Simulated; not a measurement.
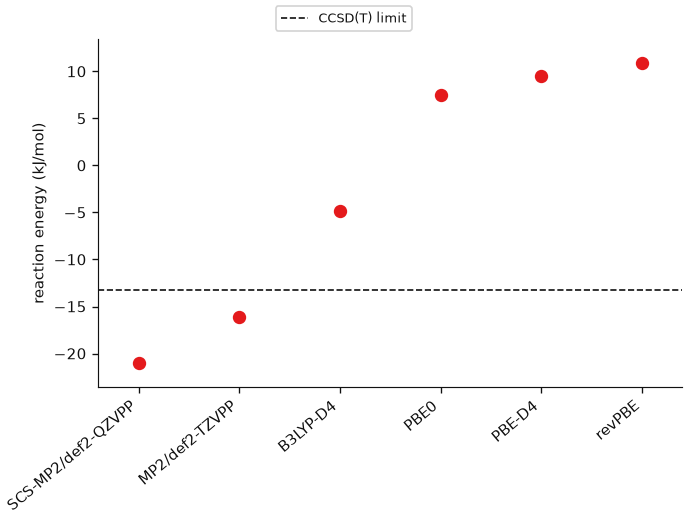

Electronic reaction energy of SnSiH₄F₂ ([F][SnH]([F])[SiH3]) + SiH₄O (O[SiH3]) → SnSiH₄OF₂ ([F][SnH]([F])[O][SiH3]) + SiH₄ ([SiH4]) (SMILES in brackets) at several levels (functionals in def2-TZVPP unless a basis is named), isolated molecules at PBE0-D4 triple-zeta geometries, minima by their frequencies, no zero-point or thermal terms. The line is frozen-core CCSD(T) at the basis limit (MP2 extrapolated from triple and quadruple zeta, plus CCSD(T) less MP2 in a smaller set). No dispersion term is added to PBE0 and revPBE. The distance of SCS-MP2/def2-QZVPP and MP2/def2-TZVPP to the limit includes basis error. Core potentials past Kr.

Question: Which level comes closest to the line (CCSD(T) limit), and which misses most?

Answer: Closest MP2/def2-TZVPP (−16.1 kJ/mol), against −13.2 kJ/mol; farthest revPBE (10.9 kJ/mol).

Question: What do zero-point energy and temperature add?

Answer: Zero-point change −6.9 kJ/mol; at 298.15 K and 1 bar the CCSD(T) limit plus thermal terms gives an enthalpy of reaction of −19.6 and a free energy of −14.6 kJ/mol (harmonic PBE0-D4 modes, ideal gas).

Caveats: outer-core shells are correlated without core-valence functions, which makes the correlated values less sure; spin-orbit coupling is left out, and with Sn it can shift these values; one conformer of each flexible molecule.
